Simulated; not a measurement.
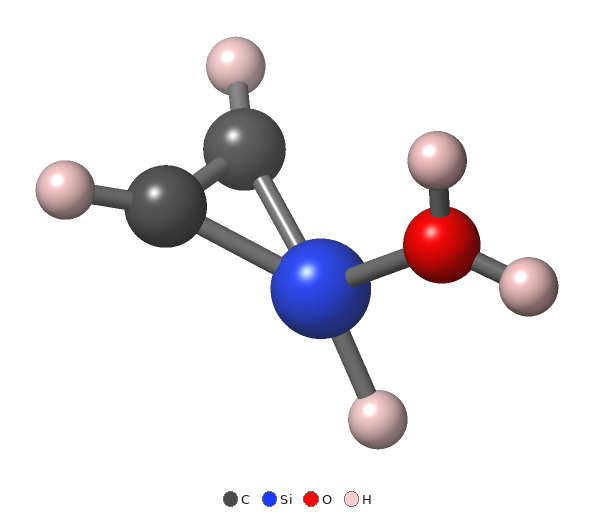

Ball-and-stick drawing of a structure.

The species has charge +1 and is a spin singlet. Computed geometry: PBE-D4/def2-SVP optimisation. No frequency run is at hand to confirm it as a minimum.

What does the picture show?

The species is C₂H₅OSi⁺.

The calculation behind this (9 atoms in its input) needed 53 s of wall time on 2 threads of Arm Neoverse V1. The host was shared, and the program was a development build.
